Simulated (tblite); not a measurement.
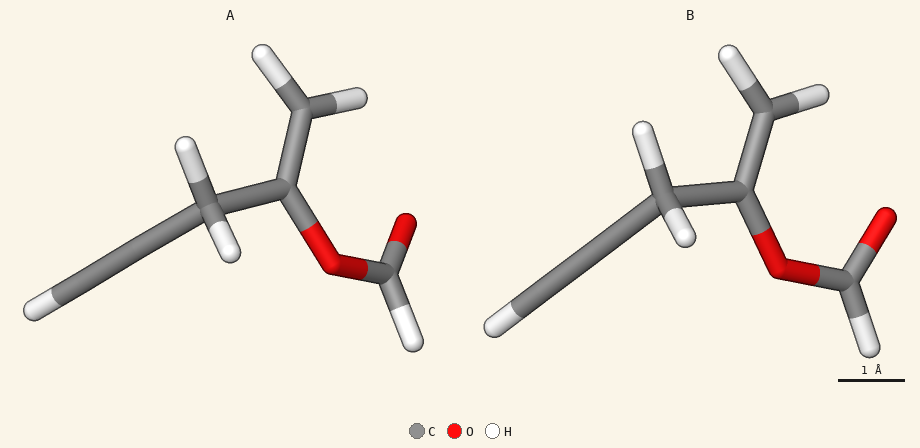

Two geometries of C6H6O2, drawn at one scale. One is the start of a relaxation, the other its converged end. Style: stick. Shown at a tilt.

Method: GFN2-xTB geometry optimisation, gas phase in tblite. 

> Which one is relaxed?

Structure A is the relaxed one. An O atom moves most after the best rigid fit: 0.43 Å. By element the largest moves are O 0.43 Å, H 0.38 Å, C 0.16 Å. Near-neighbour distances that change, for instance: C–O 1.249 → 1.194 Å, C–O 1.354 → 1.323 Å, C–H 1.104 → 1.075 Å, C–H 1.076 → 1.049 Å. Among the angles between lasting bonds that change: O–C–H 121.0° → 107.2°, O–C–O 119.9° → 128.9°, C–C–C 116.3° → 124.5°. Over 69 geometry steps the energy falls by 12.5 kcal/mol.

Time and hardware: the GFN2-xTB geometry optimisation behind this (14 atoms in its input) took 0.55 s (wall time) on one thread of Intel Xeon 6975P-C, with a peak memory of 0.18 GiB. The host was shared, so the time is rough.
